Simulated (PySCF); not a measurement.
Input file:

```
{"job": {"kind": "nmr", "xc": "PBE0", "basis": "pcSseg-1"}, "charge": 0, "multiplicity": 1}
C      2.933726     3.538180    -1.922265
C      2.269118     2.693483    -1.381021
C      1.490649     1.704403    -0.744082
P      1.507764     1.749807     1.005798
C      0.479180     0.426406     1.422662
C     -0.212700    -0.472102     0.617959
C     -1.000808    -1.504822     1.310264
C     -1.800265    -1.263445     2.337447
C     -0.211355    -0.469794    -0.778058
C     -1.041944    -1.488501    -1.512443
P      0.646524     0.625748    -1.831017
H      3.512472     4.273976    -2.395216
H      0.378648     0.277608     2.492623
H     -0.901983    -2.512686     0.928821
H     -1.947403    -0.267698     2.723228
H     -2.354506    -2.049478     2.821463
H     -1.025917    -1.289373    -2.583560
H     -2.075937    -1.466603    -1.168486
H     -0.655067    -2.495858    -1.351578
```

Run with:

```sh
OMP_NUM_THREADS=1 python probes_run.py task.json out
```

Geometry: GFN2-xTB.

The calculation used PBE0/pcSseg-1, SCF density, gas phase, non-relativistic (PySCF).

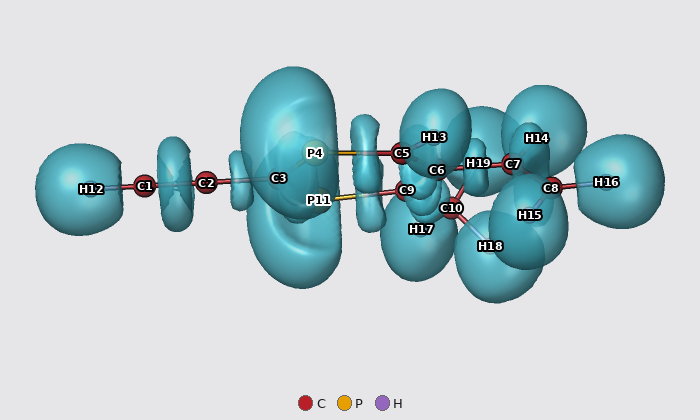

C₉H₈P₂ (SMILES C#Cc1pcc(C=C)c(C)p1). Isosurface of the ELF at 0.8 (cyan), seen from one side. Core shells and regions of very low density are left out.

Where are the electrons localised?

Answer. At this value the surface marks out seven regions between bonded C–C atoms (shared pairs), four regions between bonded C–P atoms (shared pairs), eight regions around hydrogen nuclei and two lobes on P, pointing away from the bonds (lone pairs). Along the contacts the grid gives the following. C–C (1.20 Å): the ELF peaks at about 0.85 between the atoms; a short, multiple covalent bond. C–P (1.73 Å): the ELF peaks at about 0.95 between the atoms; a covalent bond.

Time and hardware: the PBE0/pcSseg-1 NMR shielding run behind this (19 atoms in its input) took 86 s (wall time) on one thread of Arm Neoverse V1, with a peak memory of 1.1 GiB. The host was shared, so the time is rough.
